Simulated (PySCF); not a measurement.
**C₅H₁₂OSi: density, localisation and related maps**

Input

```
{"job": {"xc": "PBE0", "basis": "pcSseg-1", "kind": "nmr", "pop": true}, "charge": 0, "multiplicity": 1}
Si     2.660336    -0.501448    -0.246095
C      0.864781    -0.105325     0.265156
C     -0.161122    -1.160717    -0.146333
C     -1.573771    -0.664066     0.158699
C     -1.781016     0.691486    -0.513738
C     -0.669203     1.645574    -0.077030
O      0.607192     1.135919    -0.378483
H      3.067831    -1.744411     0.418593
H      2.697823    -0.675495    -1.696405
H      3.513992     0.607757     0.168811
H      0.781636     0.042482     1.356696
H     -0.069134    -1.348153    -1.218468
H      0.043470    -2.092316     0.384254
H     -1.696432    -0.556066     1.240109
H     -2.316223    -1.382392    -0.195353
H     -1.738307     0.571506    -1.598276
H     -2.751208     1.114631    -0.248901
H     -0.742538     2.601711    -0.601491
H     -0.747910     1.828574     1.007904
```

Launched as:

```sh
OMP_NUM_THREADS=1 python ens_run.py task.json out
```

Geometry: GFN2-xTB.

These are results of PBE0/pcSseg-1, SCF density, gas phase, non-relativistic (PySCF 2.14.0), not measurements.

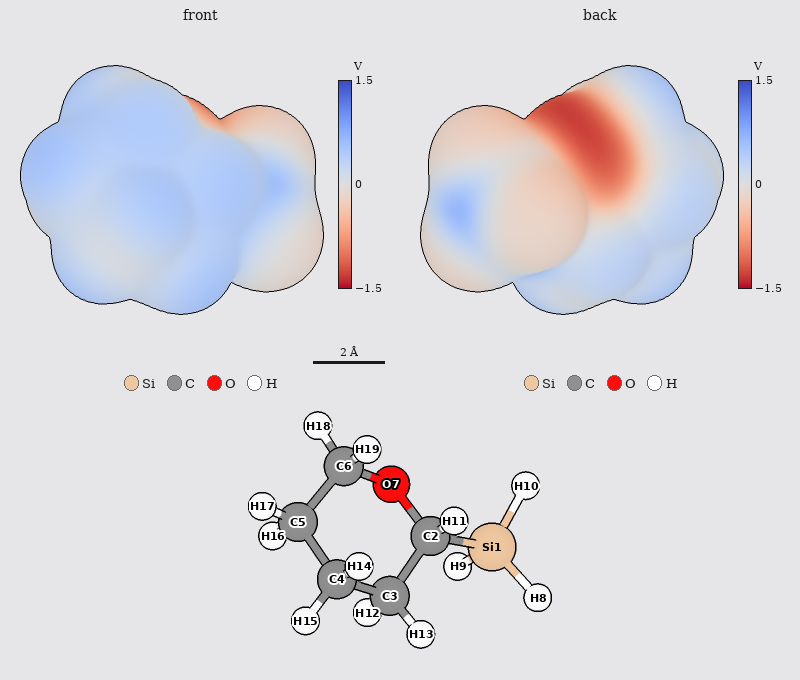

Figure 1. The electrostatic potential painted on the density surface at 0.001 e/bohr³, seen from the front and from behind; red is negative and blue positive. The bare structure is drawn below in the same view.

Describe the electrostatic potential map.

Answer. The most negative region (about −1.3 V) lies over O7, the most positive (about +0.5 V) over Si1 and H17. O7 is a likely acceptor of a hydrogen bond.

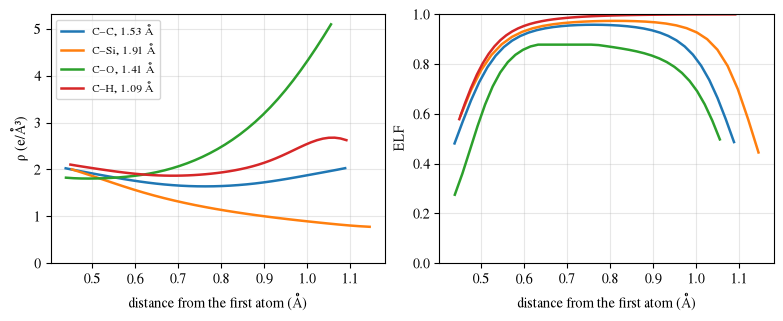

Figure 2. Electron density and electron localisation function along straight lines between neighbouring atoms. The curves leave out the atomic cores.

What kind of bonding do the profiles show?

Answer. C–C (1.53 Å): the density is about 1.6 e/Å³ at the midpoint; the ELF peaks at about 0.95 between the atoms; localised, covalent bonding.
C–Si (1.91 Å): ρ at the midpoint is about 0.94 e/Å³; the ELF peaks at about 1 between the atoms (localised, covalent bonding).
C–O (1.41 Å): ρ is about 2.1 e/Å³ halfway, with its minimum of 1.8 e/Å³ about 0.5 Å from C; the ELF peaks at about 0.90 between the atoms: a polar covalent bond.
C–H (1.09 Å): ρ is about 2 e/Å³ halfway; the ELF climbs to about 1 towards the hydrogen, as it does in any bond to H; an ordinary covalent bond to hydrogen.

Run time: the PBE0/pcSseg-1 NMR shielding run behind this (19 atoms in its input) took 60 s (wall time) on one thread of Arm Neoverse N1, with a peak memory of 0.85 GiB. The host was shared, so the time is rough.
